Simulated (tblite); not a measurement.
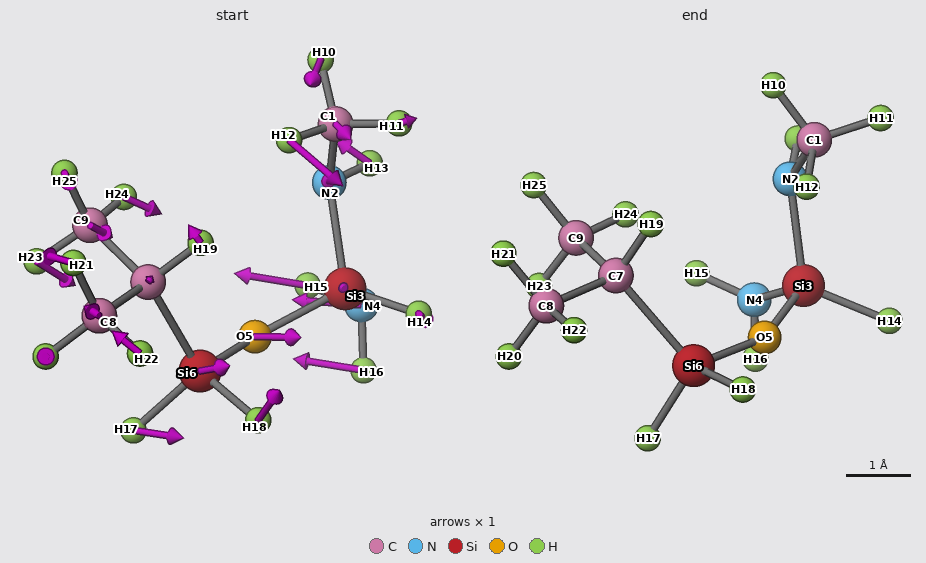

The structure of C₄H₁₆N₂OSi₂ before (left) and after (right) a relaxation, at one scale. The purple arrows give the displacements, at their true length.

The picture is a ball-and-stick view, seen from a free direction.

All numbers below come from GFN2-xTB geometry optimisation, gas phase in tblite 0.8.0. 

### Summarise the run.

Over 263 geometry steps the energy falls by 14.5 kcal/mol. The largest move after the best rigid fit is that of H15, 1.21 Å. By element the largest moves are H 1.21 Å, N 1.10 Å, O 1.07 Å, Si 0.74 Å, C 0.62 Å. Near-neighbour distances that change, for instance: Si3–N4 1.663 → 1.721 Å, O5–Si6 1.655 → 1.615 Å, N2–Si3 1.687 → 1.719 Å, N4–H16 1.037 → 1.005 Å. Bond angles that change, for instance: Si3–O5–Si6 140.5° → 156.7°, O5–Si3–H14 115.8° → 102.1°, Si3–N2–H13 103.4° → 116.7°. Among other motions, groups turn about Si3–O5 by about 145°, O5–Si6 by about 105°. The run took 3 s on 1 thread of Arm Neoverse V1, with other jobs on the host.
